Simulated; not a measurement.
# CH3 on W(110), longbridge start, 2x2 cell: photoemission fingerprints, part 2 of 4

What would XPS and UPS show for CH3 on W(110), longbridge start, 2x2 cell? Spin–orbit coupling is left out of the bands throughout.

DFT, PBE, plane-wave PAW, scalar-relativistic; PAW set soft_1.

So far, work function, upper face (eV): step 2 (the clean face) 4.85.

## Step 3: Relaxation

System of this step: H3W16C. The cell holds 20 atoms: 3 H, 1 C and 16 W. Its edges and angles: a = 6.340 Å, b = 5.491 Å, c = 23.185 Å, α = 90.0°, β = 90.0°, γ = 54.7°. It derives from W. How the cell was made: adsorbate; added: CH3; site: longbridge; coverage 0.25 monolayer; cell: 2x2; on one face. Regions: ad, 4 atoms (3 H and 1 C); L1, 4 atoms (4 W); L2, 4 atoms (4 W); L3, 4 atoms (4 W); rest, 4 atoms (4 W). Vacuum lies along c.

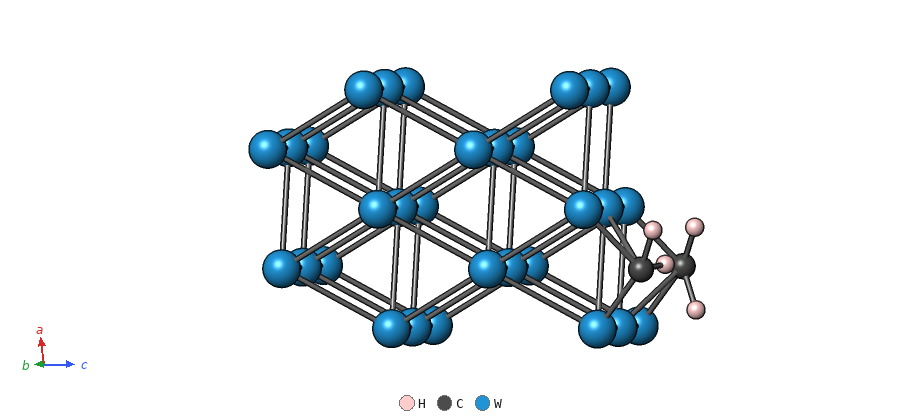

The cell of this step (hydrogen pink, carbon dark grey, tungsten blue). Some periodic images of atoms are drawn too.

Levels and vacuum steps follow bond lengths, so the atoms are relaxed first. 8 atoms are held to stand for the bulk. A dipole correction cancels the field between unlike faces.

The input, input.yaml:

```yaml
crystal:
  lattice:
    - [6.34, 0.0, 0.0]
    - [3.17, 4.4830569927, 0.0]
    - [0.0, 0.0, 23.1845854891]
  atoms:
    - { symbol: H, position: [0.41407803, 0.0, 0.676509205] }
    - { symbol: H, position: [0.070322814, 0.198525248, 0.676509205] }
    - { symbol: H, position: [0.26925429, 0.801474752, 0.676509205] }
    - { symbol: C, position: [0.250553643, 0.0, 0.660981646] }
    - { symbol: W, position: [0.0, 0.0, 0.61353633] }
    - { symbol: W, position: [0.5, 0.0, 0.61353633] }
    - { symbol: W, position: [0.0, 0.5, 0.61353633] }
    - { symbol: W, position: [0.5, 0.5, 0.61353633] }
    - { symbol: W, position: [0.75, 0.5, 0.516854485] }
    - { symbol: W, position: [0.25, 0.5, 0.516854485] }
    - { symbol: W, position: [0.75, 0.0, 0.516854485] }
    - { symbol: W, position: [0.25, 0.0, 0.516854485] }
    - { symbol: W, position: [0.0, 0.0, 0.42017264] }
    - { symbol: W, position: [0.5, 0.0, 0.42017264] }
    - { symbol: W, position: [0.0, 0.5, 0.42017264] }
    - { symbol: W, position: [0.5, 0.5, 0.42017264] }
    - { symbol: W, position: [0.75, 0.5, 0.323490795] }
    - { symbol: W, position: [0.25, 0.5, 0.323490795] }
    - { symbol: W, position: [0.75, 0.0, 0.323490795] }
    - { symbol: W, position: [0.25, 0.0, 0.323490795] }
kpoints:
  mp_grid: { grid: [6, 8, 1] }
scf:
  occupations: { method: fermi_dirac, width: 0.05 }
  n_extra_bands: 16
hamiltonian:
  xc: pbe
  pseudopotentials: { kind: paw, paw: { folder: soft_1 } }
output:
  forces: true
  write_potential: true
  volumetric_format: []
efield:
  axis: 3
  dipole_correction: true
relax:
  f_tol: 0.03
  max_steps: 45
  constraints: [{ sites: [12, 13, 14, 15, 16, 17, 18, 19] }]
```

Command:

```sh
dft run input.yaml --threads 8 --pin off --max-ram 40960MiB --backend cuda --events-out ev --progress --plain --runs-dir out
```

Numbers of over 12 decimals in the logs are rounded to 6 here.

What it wrote:

```text
[...]
concurrent solve slots: 7 of 8 are kept, ahead of what memory takes: no pass of the eigensolver takes more rounds on 7
[...]
Crystal: 20 atoms, lattice volume = 658.966 Å³
Basis set: ecut = 420 eV, 12865 PW (Γ), exchange–correlation on 90×80×320 points (8 copies of the dense FFT grid, shifted against one another)
Bands: 132, of which v1, the nominal top of the filled ones, is band 116 counted from 1 (115 counted from 0)
Symmetry: 1 space group operations
[...]
k-points: 26 of 48 (time reversal used)
[...]
SCF iter   1: F=—  HF=-166467.210752 eV  |F-HF|=—  |Δ(HF+E_count)|=         —  Δρ=5.17e-2  dr2=5.27e1  ethr=3.10e-3  p=-0.000 e·Å  D=-8.73e-7 V/Å  ΔV_dip=0.00 eV  dr2_dipole=2.95e0  V_vac-E_F(+/−)=7.02/7.02 eV  ⟨swp⟩=8.3  Hψ=17384  notcnv=0
[...]
SCF iter   2: F=—  HF=-166460.259853 eV  |F-HF|=—  |Δ(HF+E_count)|=    6.95e0  Δρ=2.53e-2  dr2=9.47e0  ethr=3.10e-3  p=0.142 e·Å  D=3.89e-2 V/Å  ΔV_dip=-0.90 eV  dr2_dipole=1.50e-2  V_vac-E_F(+/−)=3.80/4.70 eV  ⟨swp⟩=4.1  Hψ=9272  notcnv=0  defer=24
[...]
SCF iter   9: F=-166458.689182 eV  HF=-166458.689184 eV  |F-HF|=1.90e-6  |Δ(HF+E_count)|=   1.42e-6  Δρ=1.31e-5  dr2=3.40e-6  ethr=9.74e-9  p=0.187 e·Å  D=5.13e-2 V/Å  ΔV_dip=-1.19 eV  dr2_dipole=1.37e-6  V_vac-E_F(+/−)=3.74/4.93 eV  ⟨swp⟩=14.9  Hψ=36304  notcnv=0
SCF 1 converged in 9 iterations: F = -166458.689182 eV  dr2 = 3.40e-6
[...]
relax step   1: F+E_penalty+E_count = -166458.68918234 eV  Δ(F+E_penalty+E_count) = +0.000e0 eV  max|allowed force component| = 7.508e0 eV/Å  Δτ_max = 0.0000 Å  (9 SCF iters, dr2 threshold 2.25e-5 eV, accepted)
[...]
SCF 2 converged in 6 iterations: F = -166461.118493 eV  dr2 = 3.80e-5
[...]
relax step   3: F+E_penalty+E_count = -166461.85287878 eV  Δ(F+E_penalty+E_count) = -7.344e-1 eV  max|allowed force component| = 1.285e0 eV/Å  Δτ_max = 0.1947 Å  (6 SCF iters, dr2 threshold 1.00e-4 eV, accepted)
[...]
SCF 5 converged in 6 iterations: F = -166462.305068 eV  dr2 = 1.44e-5
[...]
relax step   6: F+E_penalty+E_count = -166462.37588410 eV  Δ(F+E_penalty+E_count) = -7.082e-2 eV  max|allowed force component| = 5.970e-1 eV/Å  Δτ_max = 0.2000 Å  (6 SCF iters, dr2 threshold 2.48e-5 eV, accepted)
[...]
relax step   9: F+E_penalty+E_count = -166462.88735850 eV  Δ(F+E_penalty+E_count) = -1.694e-1 eV  max|allowed force component| = 3.181e-1 eV/Å  Δτ_max = 0.1952 Å  (5 SCF iters, dr2 threshold 1.00e-4 eV, accepted)
[...]
SCF 11 converged in 6 iterations: F = -166463.006878 eV  dr2 = 2.04e-6
[...]
relax step  12: F+E_penalty+E_count = -166463.00782195 eV  Δ(F+E_penalty+E_count) = -9.435e-4 eV  max|allowed force component| = 3.927e-2 eV/Å  Δτ_max = 0.0580 Å  (6 SCF iters, dr2 threshold 1.30e-6 eV, accepted)
[...]
SCF converged after 6 iterations
[...]
--- Relaxed structure (13 steps of the walk, 13 accepted, 0 SCFs on fresh bases) ---
  F+E_penalty+E_count = -166463.00813935 eV   max|allowed force component| = 1.869e-2 eV/Å
  atoms:
    - { symbol: H, position: [0.410825, -0.040912, 0.703666] }
    - { symbol: H, position: [0.129720, -0.041004, 0.703662] }
    - { symbol: H, position: [0.440961, 0.617649, 0.712486] }
    - { symbol: C, position: [0.335235, -0.170849, 0.687034] }
    - { symbol: W, position: [-0.000188975, 0.00630053, 0.613435] }
    - { symbol: W, position: [0.493870, 0.00624957, 0.613510] }
    - { symbol: W, position: [-0.00529211, 0.510533, 0.610894] }
    - { symbol: W, position: [0.503740, 0.492573, 0.613403] }
    - { symbol: W, position: [0.748920, 0.501233, 0.518347] }
    - { symbol: W, position: [0.250043, 0.501072, 0.518394] }
    - { symbol: W, position: [0.747886, 0.00403652, 0.517234] }
    - { symbol: W, position: [0.250040, -0.00011089, 0.517935] }
    - { symbol: W, position: [0.0, 0.0, 0.42017264] }
    - { symbol: W, position: [0.500000, 0.0, 0.42017264] }
    - { symbol: W, position: [-2.7755575615628914e-17, 0.5, 0.42017264] }
    - { symbol: W, position: [0.500000, 0.5, 0.42017264] }
    - { symbol: W, position: [0.750000, 0.5, 0.323490795] }
    - { symbol: W, position: [0.250000, 0.5, 0.323490795] }
    - { symbol: W, position: [0.750000, 0.0, 0.323490795] }
    - { symbol: W, position: [0.250000, 0.0, 0.323490795] }
```

Elapsed: 21 s, on 1 × NVIDIA GB200 with 8 threads of Arm Neoverse V2, shared host; peak memory 1.5 GiB; 68 s of CPU time.

The steps of the relaxation:

| step | energy less that of the first step (eV) | largest force component (eV/Å) |
| --- | --- | --- |
| 1 | 0.0000 | 7.5080 |
| 2 | -2.4293 | 1.9204 |
| 3 | -3.1637 | 1.2850 |
| 4 | -3.4953 | 0.6154 |
| 5 | -3.6159 | 0.3290 |
| 6 | -3.6867 | 0.5970 |
| 7 | -3.8329 | 0.7465 |
| 8 | -4.0287 | 0.6732 |
| 9 | -4.1982 | 0.3181 |
| 10 | -4.2838 | 0.1650 |
| 11 | -4.3177 | 0.0771 |
| 12 | -4.3186 | 0.0393 |
| 13 | -4.3190 | 0.0187 |

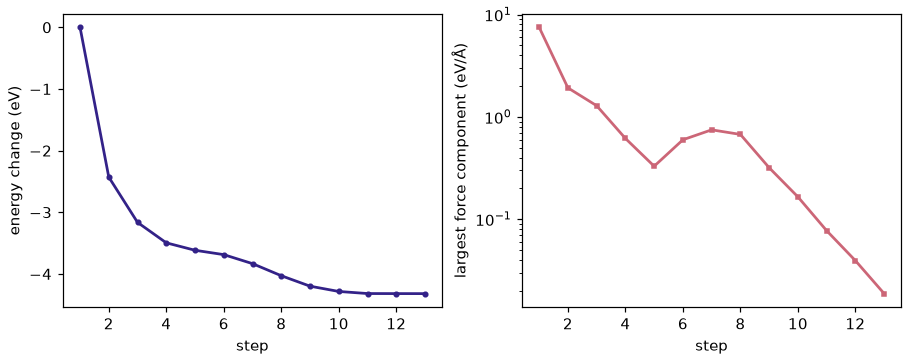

Energy and largest force along the relaxation.

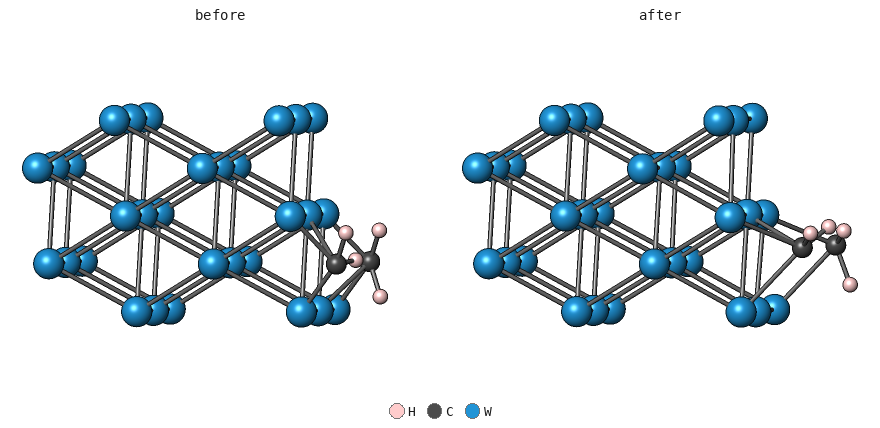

Before and after, at one scale.

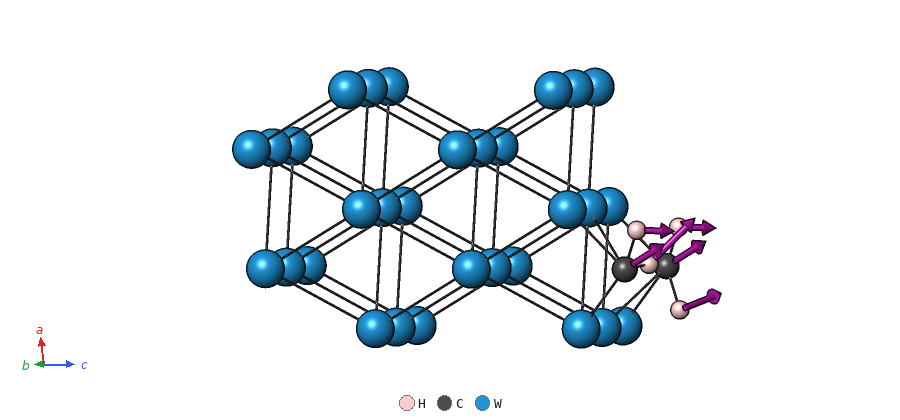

Displacements in the relaxation, scaled; the longest in the cell stands for 1.30 Å. Some periodic images of atoms are drawn too.

The atoms that moved most (Å):

| atom | dx | dy | dz | length |
| --- | --- | --- | --- | --- |
| H2 | -0.383 | -1.074 | 0.630 | 1.302 |
| H3 | 0.506 | -0.824 | 0.834 | 1.277 |
| C4 | -0.005 | -0.766 | 0.604 | 0.975 |
| H1 | -0.150 | -0.183 | 0.630 | 0.673 |
| W7 | 0.000 | 0.047 | -0.061 | 0.077 |
| W10 | 0.004 | 0.005 | 0.036 | 0.036 |
| W9 | -0.003 | 0.006 | 0.035 | 0.035 |
| W5 | 0.019 | 0.028 | -0.002 | 0.034 |

The relaxed structure:

```cif
data_structure
_symmetry_space_group_name_H-M 'P 1'
_symmetry_Int_Tables_number 1
_cell_length_a 6.3400
_cell_length_b 5.4906
_cell_length_c 23.1846
_cell_angle_alpha 90.000
_cell_angle_beta 90.000
_cell_angle_gamma 54.736
_cell_volume 658.97
loop_
_atom_site_label
_atom_site_type_symbol
_atom_site_fract_x
_atom_site_fract_y
_atom_site_fract_z
_atom_site_occupancy
H1 H 0.41083 0.95909 0.70367 1
H2 H 0.12972 0.95900 0.70366 1
H3 H 0.44096 0.61765 0.71249 1
C4 C 0.33523 0.82915 0.68703 1
W5 W 0.99981 0.00630 0.61344 1
W6 W 0.49387 0.00625 0.61351 1
W7 W 0.99471 0.51053 0.61089 1
W8 W 0.50374 0.49257 0.61340 1
W9 W 0.74892 0.50123 0.51835 1
W10 W 0.25004 0.50107 0.51839 1
W11 W 0.74789 0.00404 0.51723 1
W12 W 0.25004 0.99989 0.51793 1
W13 W 0.00000 0.00000 0.42017 1
W14 W 0.50000 0.00000 0.42017 1
W15 W 0.00000 0.50000 0.42017 1
W16 W 0.50000 0.50000 0.42017 1
W17 W 0.75000 0.50000 0.32349 1
W18 W 0.25000 0.50000 0.32349 1
W19 W 0.75000 0.00000 0.32349 1
W20 W 0.25000 0.00000 0.32349 1
```

This step gave:

```yaml
free_energy: -166463.0081 eV
energy_at_zero_smearing: -166462.9582 eV
smearing_term_ts: 0.09992 eV
fermi_energy: 6.318 eV
symmetry_operations: 1
work_function_upper_face: 3.677 eV
work_function_lower_face: 4.902 eV
```

The relaxation ends 216 meV an atom lower, with a largest force component of 0.019 eV/Å on the free atoms. Between step 2 and this run (20 atoms) the value for the work function, upper face moves from 4.85 eV to 3.68 eV (-24 %).

[end of part 2 of 4]

[Logs are printed without paths, hosts, clocks, repeated set-up lines and the standing remarks that a program may print on its own settings, such as how far it seeks lower states.]

[Hosts, paths, dates, database ids (printed as entryN), source tags and the programs' standing remarks are cut or masked in the printed files.]

[Maps of the electrostatic potential energy from the program leave out the sawtooth potential of an applied field or a dipole correction, so their vacuum need not be flat; work functions include it.]
